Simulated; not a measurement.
# 50SiO₂–25Al₂O₃–25CaO (mol %) glass: distribution of bond angles

A 50SiO₂–25Al₂O₃–25CaO (mol %) glass at 2.71 g/cm³. 156 atoms were melted at 4500 K with the pair potential of Pedone and co-workers (2006) and cooled to 300 K at 20 K/ps; the structure is a snapshot at 300 K. The density is an input, not a result.

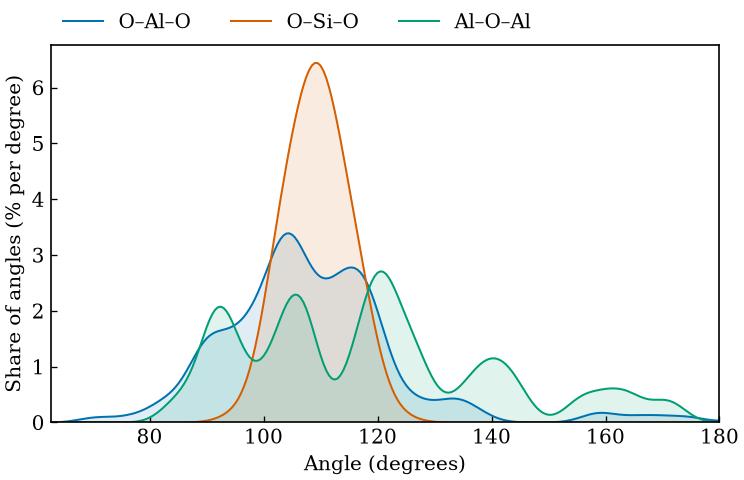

The O–Al–O angles average 108.4° with a standard deviation of 15.8°; 20 of the 24 Al atoms have four neighbours and 4 five, counted to 2.5 Å. The O–Si–O angles average 109.3° with a standard deviation of 5.3°; nearly all Si atoms have four neighbours. The Al–O–Al angles average 118.6° with a standard deviation of 21.9°. Real glass of this kind has fewer aluminium atoms without exactly four oxygens; some of these come from the fast quench. The curves are smoothed by 3°.

Unless a measurement is named, the values are calculated.

Measured cost: 28 s on 4 threads of Arm Neoverse V2, shared host (SCF, PBE, CaAl2Si2O8, 156 atoms, k-mesh 1×1×1, cutoff 420 eV).
